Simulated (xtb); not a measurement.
# GFN0-xTB run of C5H5Cu (SMILES [CH]12[CH]3[CH]4[CH]5[CH]1[Cu]2345)

Aim: the vertical singlet–triplet gap of C5H5Cu at GFN0-xTB, from 2 runs. 

Program for the calculation: xtb 6.7.1.

9 further runs of the same task are left out: 9 set aside as unsound or not needed.

### Step 1. Starting point

C5H5Cu: 11 atoms, total charge 0, spin state singlet. As SMILES, `[CH]12[CH]3[CH]4[CH]5[CH]1[Cu]2345`. The shape comes from GFN2-xTB, which is rough for such elements, and wasn't checked as a minimum.

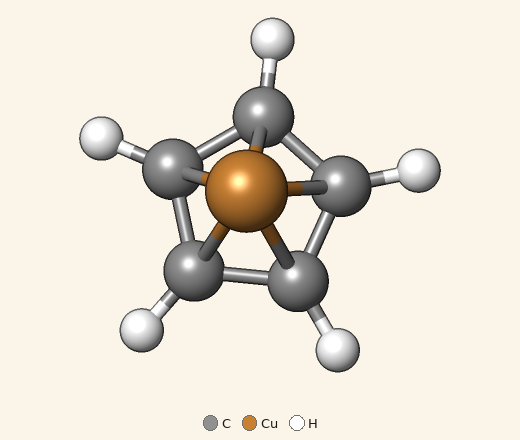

The structure, seen from a chosen angle (carbon grey, copper orange, hydrogen white).

### Step 2. Energy and forces at GFN0-xTB

Input file .CHRG:

```
0
```

Input file .UHF:

```
0
```

Input file mol.coord:

```
$coord
     -1.296843450286     -1.685503422337     -0.834597542941  c
     -0.599005386984     -1.367934947094      1.730289931491  c
      0.701863179947      0.961190296030      1.950745381190  c
      0.809445288222      2.081722298888     -0.478308579404  c
     -0.426548980851      0.445937570889     -2.199924667983  c
      2.551300343596     -1.372942721324     -0.525778499655  cu
     -2.489581888366     -3.160944888662     -1.567943560124  h
     -1.175069498815     -2.558651378221      3.275008757544  h
      1.285505093538      1.837683067154      3.691334320060  h
      1.484568843506      3.955234573364     -0.894539655614  h
     -0.845633543509      0.864209551314     -4.146285884564  h
$end
```

Launch:

```sh
xtb mol.coord --grad --gfn 0 | tee mol.out
```

What it wrote:

```text
* xtb version 6.7.1
[...]
          :  # basis functions                  40          :
[...]
          :  # electrons                        36          :
[...]
 Zeroth order Hamiltonian       ...        0 min,  0.000 sec ( 11.285%)
[...]
         ::                     SUMMARY                     ::
         :::::::::::::::::::::::::::::::::::::::::::::::::::::
         :: total energy             -17.782931435242 Eh    ::
         :: gradient norm              0.085232997679 Eh/a0 ::
         :: HOMO-LUMO gap              3.623980933020 eV    ::
         ::.................................................::
         :: H0 energy                -18.006030397193 Eh    ::
         :: repulsion energy           0.253266151165 Eh    ::
         :: electrostat energy        -0.026981017361 Eh    ::
         :: -> Gsolv                   0.000000000000 Eh    ::
         ::    -> Gsasa                0.000000000000 Eh    ::
         ::    -> Gshift               0.000000000000 Eh    ::
         :: dispersion energy         -0.003186171853 Eh    ::
         :: short-range corr.          0.000000000000 Eh    ::
         :: add. restraining           0.000000000000 Eh    ::
         :: total charge               0.000000000000 e     ::
         :::::::::::::::::::::::::::::::::::::::::::::::::::::
[...]
        18        2.0000           -0.3800143             -10.3407 (HOMO)
        19                         -0.2468354              -6.7167 (LUMO)
[...]
     #   Z          covCN         q      C6AA      α(0)
     1   6 c        3.814    -0.110    25.281     7.244
     2   6 c        3.813    -0.110    25.290     7.246
     3   6 c        3.813    -0.110    25.284     7.245
     4   6 c        3.815    -0.110    25.286     7.245
     5   6 c        3.814    -0.110    25.289     7.245
     6  29 cu       4.045     0.248   166.221    28.766
     7   1 h        0.926     0.061     2.192     2.315
     8   1 h        0.926     0.061     2.190     2.314
     9   1 h        0.926     0.061     2.192     2.315
    10   1 h        0.926     0.061     2.192     2.315
    11   1 h        0.926     0.061     2.192     2.315
[...]
     #   Z sym  total        # sym  WBO       # sym  WBO       # sym  WBO
 ---------------------------------------------------------------------------
     1   6 c    3.980 --     2 c    1.321     5 c    1.321     7 h    0.974
                             6 cu   0.238
     2   6 c    3.980 --     3 c    1.321     1 c    1.321     8 h    0.974
                             6 cu   0.238
     3   6 c    3.980 --     2 c    1.321     4 c    1.321     9 h    0.974
                             6 cu   0.238
     4   6 c    3.980 --     3 c    1.321     5 c    1.320    10 h    0.974
                             6 cu   0.240
     5   6 c    3.980 --     1 c    1.321     4 c    1.320    11 h    0.974
                             6 cu   0.239
     6  29 cu   1.201 --     4 c    0.240     5 c    0.239     3 c    0.238
                             1 c    0.238     2 c    0.238
     7   1 h    0.984 --     1 c    0.974
[...]
          | TOTAL ENERGY              -17.782931435242 Eh   |
          | GRADIENT NORM               0.085232997679 Eh/α |
          | HOMO-LUMO GAP               3.623980933020 eV   |
           -------------------------------------------------
[...]
```

Standard error:

```text
normal termination of xtb
```

Wall time 0.029 s (1 thread of Intel Xeon 6975P-C (Granite Rapids), shared host).

### Step 3. The triplet at the same level

Input file in.coord:

```
$coord angs
    -0.6862600    -0.8919300    -0.4416500  C
    -0.3169800    -0.7238800     0.9156300  C
     0.3714100     0.5086400     1.0322900  C
     0.4283400     1.1016000    -0.2531100  C
    -0.2257200     0.2359800    -1.1641500  C
     1.3500900    -0.7265300    -0.2782300  Cu
    -1.3174300    -1.6727000    -0.8297200  H
    -0.6218200    -1.3539800     1.7330600  H
     0.6802600     0.9724600     1.9533700  H
     0.7856000     2.0930200    -0.4733700  H
    -0.4474900     0.4573200    -2.1941200  H
$end
```

Launch:

```sh
xtb in.coord --grad --gfn 0 --chrg 0 -u 2 | tee in.out
```

What it wrote, cut to the lines that bear on the results:

```text
* xtb version 6.7.1
[...]
          :  # basis functions                  40          :
[...]
          :  # electrons                        36          :
[...]
 Zeroth order Hamiltonian       ...        0 min,  0.000 sec ( 10.303%)
[...]
         ::                     SUMMARY                     ::
         :::::::::::::::::::::::::::::::::::::::::::::::::::::
         :: total energy             -17.651058710887 Eh    ::
         :: gradient norm              0.109254800754 Eh/a0 ::
         :: HOMO-LUMO gap              1.016465454568 eV    ::
         ::.................................................::
         :: H0 energy                -17.874157672844 Eh    ::
         :: repulsion energy           0.253266151172 Eh    ::
         :: electrostat energy        -0.026981017361 Eh    ::
         :: -> Gsolv                   0.000000000000 Eh    ::
         ::    -> Gsasa                0.000000000000 Eh    ::
         ::    -> Gshift               0.000000000000 Eh    ::
         :: dispersion energy         -0.003186171853 Eh    ::
         :: short-range corr.          0.000000000000 Eh    ::
         :: add. restraining           0.000000000000 Eh    ::
         :: total charge               0.000000000000 e     ::
         :::::::::::::::::::::::::::::::::::::::::::::::::::::
[...]
        19        1.0000           -0.2468354              -6.7167 (HOMO)
        20                         -0.2094810              -5.7003 (LUMO)
[...]
          | TOTAL ENERGY              -17.651058710887 Eh   |
          | GRADIENT NORM               0.109254800754 Eh/α |
          | HOMO-LUMO GAP               1.016465454568 eV   |
           -------------------------------------------------
[...]
```

Standard error:

```text
normal termination of xtb
```

Run time: 0.029 s. Hardware: 1 thread of Intel Xeon 6975P-C (Granite Rapids), shared host.

### Step 4. Results

At GFN0-xTB:

| quantity | value |
| --- | --- |
| singlet: total energy | -17.78293 Eh |
| singlet: dipole moment | 3.56 D |
| singlet: HOMO energy | -10.34 eV |
| singlet: LUMO energy | -6.72 eV |
| singlet: HOMO–LUMO gap | 3.62 eV |
| singlet: dispersion energy | -8.37 kJ/mol |
| singlet: largest force on an atom | 3.848 eV/Å |
| singlet: mean polarisability (D4 model) | 76.6 bohr³ |
| triplet: total energy | -17.65106 Eh |
| triplet: dipole moment | 1.33 D |
| triplet: HOMO energy (partly filled) | -6.72 eV |
| triplet: LUMO energy | -5.70 eV |
| triplet: dispersion energy | -8.37 kJ/mol |
| triplet: largest force on an atom | 4.952 eV/Å |
| triplet: mean polarisability (D4 model) | 76.6 bohr³ |
| vertical energy of the triplet above the singlet | 3.588 eV |

In words: The method runs without spin polarisation, so open shells lack the exchange term that lowers high spin: such gaps come out too high and can have the wrong sign. The largest force (singlet) is 3.85 eV/Å: the shape isn't a stationary point for this species at this level. At this shape the triplet lies 3.59 eV (83 kcal/mol) above the singlet.
